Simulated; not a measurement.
**HgS3: a trial structure relaxed**

Aim: relax HgS3 from this start, Cu3Pd type (P4/mmm, No. 123), and see where it ends.

Computed with an electronic-structure code (DFT r2SCAN, scalar-relativistic, plane waves, PAW, unless a step's input says otherwise).

## 1. The system as given

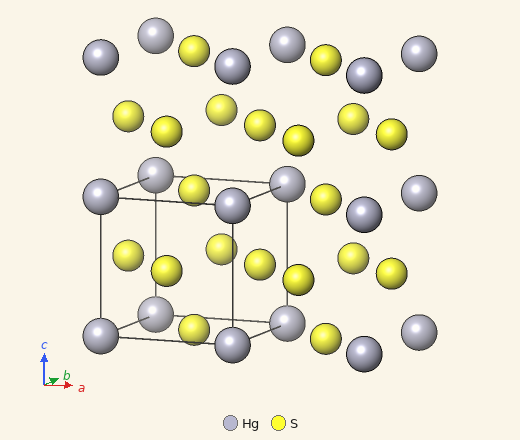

Start, viewed slightly off an axis; mercury light grey, sulfur yellow. 2×1×2 cells are drawn. Atoms on the faces are drawn again on the opposite ones.

As a file:

```
Hg S
1.0
     4.40026    0.00000    0.00000
     0.00000    4.40026    0.00000
     0.00000    0.00000    4.35503
Hg S
1 3
Direct
  0.00000 0.00000 0.00000
  0.00000 0.50000 0.50000
  0.50000 0.00000 0.50000
  0.50000 0.50000 0.00000
```

## 2. A first look at the start

The input, input.yaml:

```yaml
crystal:
  lattice:
    - [4.400260441, 0.0, 0.0]
    - [0.0, 4.400260441, 0.0]
    - [0.0, 0.0, 4.3550319053]
  atoms:
    - { symbol: Hg, position: [0.0, 0.0, 0.0] }
    - { symbol: S, position: [0.0, 0.5, 0.5] }
    - { symbol: S, position: [0.5, 0.0, 0.5] }
    - { symbol: S, position: [0.5, 0.5, 0.0] }
basis:
  ecutwfc: 500
kpoints:
  mp_grid: { grid: [4, 4, 4] }
hamiltonian:
  xc: r2scan
scf:
  occupations: { method: gaussian, width: 0.1 }
  lower_state_search: "off"
output:
  forces: true
  stress: true
  eigenvalues: true
```

Run with:

```console
$ dft run input.yaml --threads 1 --pin off --max-ram 2560MiB --backend cpu --events-out ev --progress --plain --runs-dir out
```

The program printed (excerpt; [...] marks lines left out):

```text
[...]
SCF converged after 8 iterations
Free energy (F): -16540.851272 eV
[...]
E sigma→0 (E₀):  -16540.840226 eV
Entropy (-TS):   -0.022092 eV (-5.523 meV/atom)
Fermi energy:    7.938434 eV
[...]
--- Forces (eV/Å), atoms counted from 1 ---
  atom   1  Hg     0.00000000     0.00000000     0.00000000
  atom   2  S     -0.00000000     0.00000000     0.00000000
  atom   3  S     -0.00000000    -0.00000000     0.00000000
  atom   4  S      0.00000000    -0.00000000    -0.00000000
[...]
--- Stress (GPa, compression-positive) ---
       -5.508405      -0.000000      -0.000000
       -0.000000      -5.508405      -0.000000
       -0.000000      -0.000000      -6.818680
  P = ⅓ Tr σ = -5.9452 GPa (-59.452 kbar)
--- Band table (eV; the first three rows and the last of 18) ---
  k-point 0: bands = ["-108.6820", "-56.5575", "-56.5567", "-56.5567", "-6.7701", "-3.7246", "-3.6734", "1.4482", "1.4482", "1.4483", "1.5225", "1.5394", "3.4860", "3.4860", "3.5365", "6.1209", "6.8874", "6.8986", "6.8986", "8.5888", "8.5937", "8.5937", "15.2842"]
[...]
```

It took 6.5 s on 1 thread of Arm Neoverse V2, shared host; peak memory 0.52 GiB.

The probe gives pressure -5.9 GPa, largest force 0.00 eV/Å, gap on this mesh none (metal). Stress or forces are large, so a loose relaxation on a coarse mesh comes first.

(Continued in part 2 of 3.)
